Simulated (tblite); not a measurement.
## C$_{3}$H$_{2}$F$_{4}$O: frequency calculation

C$_{3}$H$_{2}$F$_{4}$O, SMILES FC(F)C1OC1(F)F, computed with IPEA1-xTB, R-SCC (tblite 0.8.0).

The geometry was optimised with IPEA1-xTB.

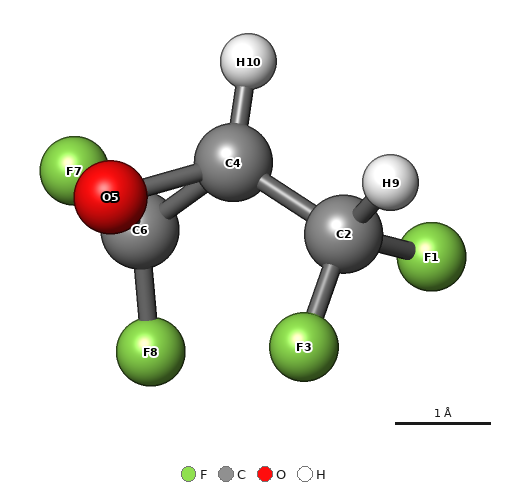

Fig. 1: The structure (ball-and-stick view, seen at a tilt; atoms are numbered from 1 in the order of the input). Bond lengths as drawn: C–C 1.46 to 1.51 Å, C–F 1.32 to 1.36 Å, C–H 1.08 to 1.09 Å and C–O 1.38 to 1.43 Å.

**Input (job.py)**
```python
# IPEA1-xTB harmonic vibrations
import json
import numpy as np
from tblite.interface import Calculator
from ase.data import atomic_masses

symbols = ["F", "C", "F", "C", "O", "C", "F", "F", "H", "H"]
numbers = np.array([9, 6, 9, 6, 8, 6, 9, 9, 1, 1])
positions = np.array([  # bohr
    [1.029610, -3.566533, 1.043255],
    [1.120044, -1.102846, 1.779336],
    [-0.799250, -0.701092, 3.396210],
    [0.826026, 0.557539, -0.527462],
    [-0.639340, 2.799009, -0.159325],
    [-1.665419, 0.920824, -1.650164],
    [-1.931079, 1.460481, -4.093799],
    [-3.686041, -0.242938, -0.790074],
    [2.901527, -0.801544, 2.786575],
    [2.513408, 0.791616, -1.665125],
])

tb = Calculator("IPEA1-xTB", numbers, positions, charge=0, uhf=0)
tb.set("verbosity", 0)
tb.set("accuracy", 1)
res = tb.singlepoint()
h = 0.002  # bohr
n = positions.size
H, D = np.zeros((n, n)), np.zeros((n, 3))
for a in range(n):
    g, d = [], []
    for sign in (1, -1):
        x = positions.ravel().copy()
        x[a] += sign * h
        tb.update(x.reshape(-1, 3))
        y = tb.singlepoint()
        g.append(y.get('gradient').ravel())
        d.append(y.get('dipole'))
    H[a], D[a] = (g[0] - g[1]) / (2 * h), (d[0] - d[1]) / (2 * h)
mass = np.repeat(atomic_masses[numbers], 3)
H = (H + H.T) / 2 / np.sqrt(np.outer(mass, mass))
# project out translations and rotations
com = positions - atomic_masses[numbers] @ positions / atomic_masses[numbers].sum()
T = [np.tile(v, len(numbers)) for v in np.eye(3)] + [np.cross(com, v).ravel() for v in np.eye(3)]
U, sv, _ = np.linalg.svd((np.array(T) * np.sqrt(mass)).T)
Q = U[:, (sv > 1e-3 * sv.max()).sum():]
w, V = np.linalg.eigh(Q.T @ H @ Q)
freq = np.sign(w) * np.sqrt(np.abs(w)) * 5140.487
inten = (((Q @ V).T / np.sqrt(mass)) @ D) ** 2
inten = inten.sum(axis=1) * 974.88
print(f"E = {res.get('energy'):.8f} Eh, max gradient {np.abs(res.get('gradient')).max():.2e} Eh/bohr")
print("mode   frequency/cm^-1   IR/(km/mol)")
for i, (v, s) in enumerate(zip(freq, inten), 1):
    print(f"{i:4d} {v:14.2f} {s:14.3f}")
zpe = freq[freq > 0].sum() / 2 / 219474.63
print(f"imaginary modes: {(freq < -10).sum()}, zero-point energy {zpe:.6f} Eh = {zpe * 627.5095:.4f} kcal/mol")
out = {k: np.asarray(res.get(k)).tolist() for k in ("energy", "gradient", "charges", "dipole", "orbital-energies", "orbital-occupations")}
out.update(symbols=symbols, positions=(positions * 0.529177210903).tolist(), frequencies=freq.tolist(), intensities=inten.tolist(), zpe=zpe)
json.dump(out, open("results.json", "w"))
```

Machine: 1 thread of Intel Xeon @ 2.70GHz, 189 GiB of memory available, shared host.

Launch command:
```bash
python job.py
```

**What the program printed**
```
E = -34.70813280 Eh, max gradient 2.77e-05 Eh/bohr
mode   frequency/cm^-1   IR/(km/mol)
   1          50.01          1.945
   2         158.90          3.958
   3         176.47          1.829
   4         318.37          2.610
   5         449.57         19.518
   6         523.68         39.939
   7         561.29         14.385
   8         592.45         28.096
   9         637.22         42.765
  10         796.45         72.087
  11         879.71         21.697
  12         978.72         34.964
  13        1042.71         39.317
  14        1072.40        318.469
  15        1157.47        165.759
  16        1205.47         92.964
  17        1232.16        132.573
  18        1256.16        311.520
  19        1382.28         63.458
  20        1436.18         32.206
  21        1458.99          8.899
  22        1644.14        207.551
  23        3476.83         35.124
  24        3558.75         15.946
imaginary modes: 0, zero-point energy 0.059338 Eh = 37.2352 kcal/mol
```

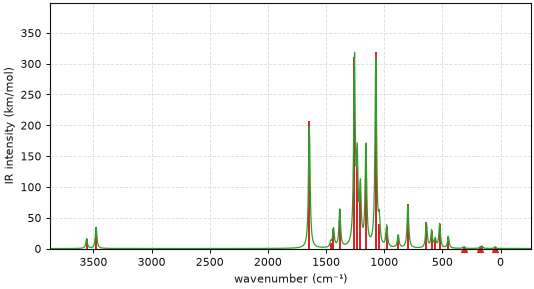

Fig. 2: Harmonic infrared spectrum, unscaled: sticks (degenerate modes added up, dark ones marked on the axis) with a Lorentzian envelope of 16 cm⁻¹ full width, scaled to the tallest stick. 24 modes from 50 to 3559 cm⁻¹, none imaginary. The strongest line is at 1072 cm⁻¹ (318 km/mol).

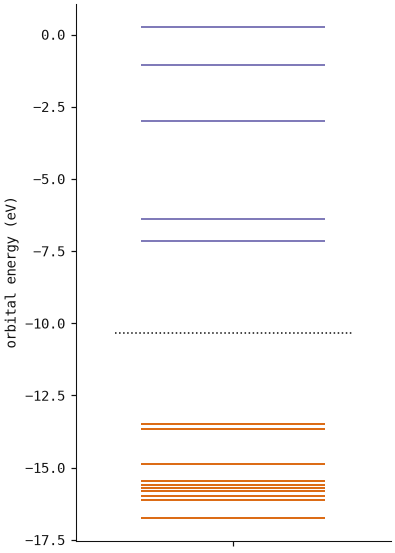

Fig. 3: Orbital energies near the frontier; the dotted line parts filled from empty levels, and levels within 0.02 eV of each other stand side by side. Highest filled −13.50 eV, lowest empty −7.15 eV, 6.35 eV apart.

**Summary**

| quantity | value |
| --- | --- |
| outcome | converged |
| total energy | −34.708133 hartree |
| basis functions | 44 |
| largest force | 0.001 eV/Å |
| HOMO | −13.50 eV |
| LUMO | −7.15 eV |
| zero-point energy | 0.059338 hartree |
| dipole moment | 4.30 D |
| wavenumbers, lowest and highest | 50 and 3559 cm⁻¹ |
| wall time | 0.73 s |
| peak memory | 0.11 GiB |

Settings chosen away from the usual ones: displacement.
